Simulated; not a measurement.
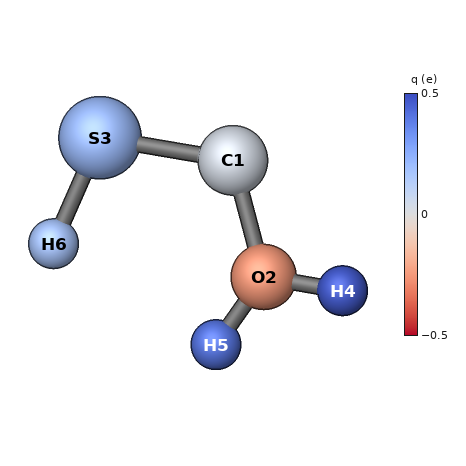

Atoms are coloured by their Mulliken charges. State: charge +1, singlet. The computed structure is the end point of a PBE0-D4/def2-TZVP optimisation. No frequency run is at hand to confirm it as a minimum. Properties computed with RKS PBE0-D4/def2-TZVP.

List the Mulliken charges.

```csv
atom,value (e)
C1,0.03
O2,−0.25
S3,0.20
H4,0.46
H5,0.40
H6,0.17
```

Mulliken values depend strongly on the basis set and can even reverse the polarity of a bond.

Cost: the PBE0-D4/def2-TZVP run behind this (6 atoms in its input) took 25 s of wall time on 2 threads of AMD EPYC 9B14. The host was shared, and the program was a development build.
